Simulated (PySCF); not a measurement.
# C4H7AlCl2S (SMILES C=[C](SCC)[Al]([Cl])[Cl]): what the fields show

```xyz
15

C     1.7694    1.8975    1.2531
C     1.0652    1.0102    0.5482
S    -0.6934    1.1852    0.3963
C    -1.1659   -0.5775    0.4425
C    -2.3291   -0.8685   -0.4824
Al    1.9204   -0.3754   -0.6023
Cl    1.1413   -0.8001   -2.4297
Cl    3.6619   -1.1877    0.0541
H     1.3116    2.7094    1.7988
H     2.8437    1.8102    1.3157
H    -1.4078   -0.8257    1.4764
H    -0.2670   -1.1488    0.1452
H    -3.2002   -0.2906   -0.1825
H    -2.0730   -0.6041   -1.5054
H    -2.5816   -1.9261   -0.4441
```

Geometry: GFN2-xTB.

Level of theory: CAM-B3LYP/def2-SVPD, SCF density, gas phase in PySCF 2.14.0.

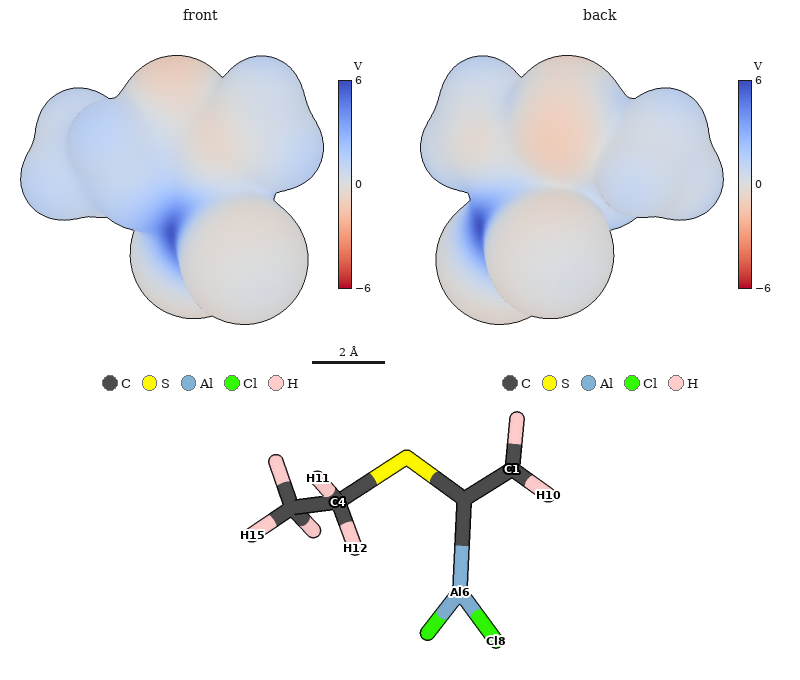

Figure 1. The electrostatic potential painted on the density surface at 0.004 e/bohr³, seen from the front and from behind; red is negative and blue positive. The bare structure is drawn below in the same view.

Question: Which sites attract a positive test charge, and which a negative one?

Answer: A positive charge is drawn to the negative regions and a negative charge to the positive ones. The most negative region (about −1.0 V) lies over S3, the most positive (about +5.2 V) over Al6.

Question: How polar is the molecule by this calculation?

Answer: Its dipole moment is 1.22 D.

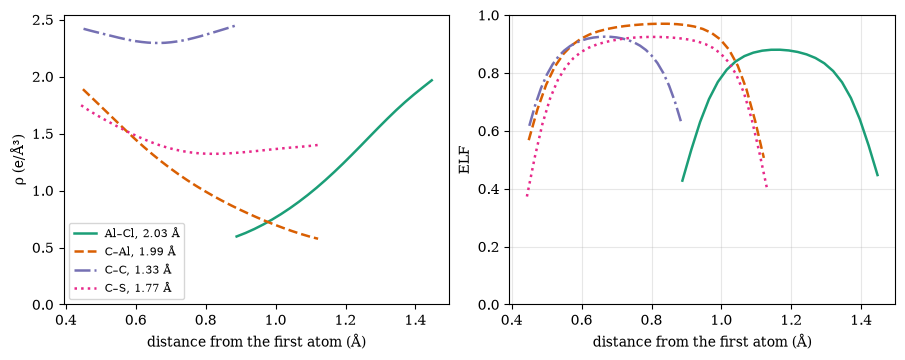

Figure 2. Total electron density and electron localisation function along straight lines between neighbouring atoms. The curves leave out the atomic cores.

Question: What can be read from the curves?

Answer: Al–Cl (2.03 Å): ρ is about 0.79 e/Å³ halfway; the ELF peaks at about 0.90 in the valence shell of Cl, 0.9 Å from its nucleus, and is about 0.80 at the midpoint.
C–Al (1.99 Å): ρ is about 0.7 e/Å³ halfway; the ELF peaks at about 1 between the atoms: a polar covalent bond.
C–C (1.33 Å): ρ is about 2.3 e/Å³ halfway; the ELF peaks at about 0.95 between the atoms; a multiple bond.
C–S (1.77 Å): ρ is about 1.3 e/Å³ halfway; the ELF peaks at about 0.90 between the atoms; localised, covalent bonding.

Time and hardware: the TDDFT CAM-B3LYP/def2-SVPD run behind this (15 atoms in its input) took 2.4 min (wall time) on one thread of Arm Neoverse N1, with a peak memory of 1.1 GiB. The host was shared, so the time is rough.
